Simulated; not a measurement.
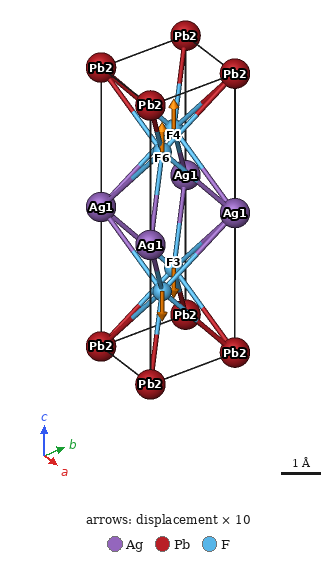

This is a relaxation of solid AgPbF4 (a generated structure, set up in P6/mmm) (coarse preliminary run). The starting structure is drawn; orange arrows show the displacements (the part carried along by the change of the cell is left out), 10 times their true length.

Style: ball-and-stick. Shown: the cell of the calculation, slightly off an axis.

Theory: DFT PBE, scalar-relativistic, plane waves, PAW.

Input file:
```yaml
crystal:
  lattice:
    - [3.49767219, 0.0, 0.0]
    - [-1.7488361, 3.02907297, 0.0]
    - [0.0, 0.0, 7.55497194]
  atoms:
    - { symbol: Ag, position: [0.0, 0.0, 0.5] }
    - { symbol: Pb, position: [0.0, 0.0, 0.0] }
    - { symbol: F, position: [0.33333333, 0.66666667, 0.25] }
    - { symbol: F, position: [0.33333333, 0.66666667, 0.75] }
    - { symbol: F, position: [0.66666667, 0.33333333, 0.25] }
    - { symbol: F, position: [0.66666667, 0.33333333, 0.75] }
basis:
  ecutwfc: 420
kpoints:
  mp_grid: { grid: [6, 6, 2] }
hamiltonian:
  xc: pbe
scf:
  occupations: { method: gaussian, width: 0.1 }
  lower_state_search: "off"
output:
  forces: true
  stress: true
  eigenvalues: true
relax:
  adjacent_minimum: "off"
  f_tol: 0.04
  max_steps: 70
  cell: { stress_tol: 0.4 }
```

Command:
```bash
dft run input.yaml --threads 1 --pin off --max-ram 2048MiB --backend cpu --events-out ev --progress --plain --runs-dir out
```

Which element moves most?

Fluorine: up to 0.082 Å, against 0.000 Å for silver.

What did the optimiser do to the structure, and how much energy did it gain?

After 8 accepted moves (10 points after the start) the energy has fallen by 555 meV per atom. The largest force component goes from 0.72 to 0.011 eV/Å. Pressure: 14.45 GPa at the start and 0.28 GPa at the end. The SCF was repeated twice at an unchanged geometry on a basis and grid sized afresh for the cell, which shifted the energy by 42.7 meV per atom at most. The largest moves relative to the cell, 0.082 Å, are those of F3, F4, F5 and F6. F5 goes along −c. Ag and Pb stay in place. Cell: a = b 3.498 → 4.034 Å (+15.3 %), c 7.555 → 5.925 Å (−21.6 %). Volume +4.3 %. Some distances before and after: Pb2–F3 2.765 → 2.717 Å, Ag1–F3 2.765 → 2.806 Å. The space group stays P6/mmm (No. 191).

Limits of the set-up: the k-point mesh may be coarse for a cell with partly filled bands; an odd number of electrons was run without spin polarisation, which fails if the electron would localise.

Timing: the PBE cell relaxation behind this (6 atoms in its input) took 35 s of wall time on one thread of Arm Neoverse V1, with a peak memory of 0.38 GiB. The host was shared, and the program was a development build.
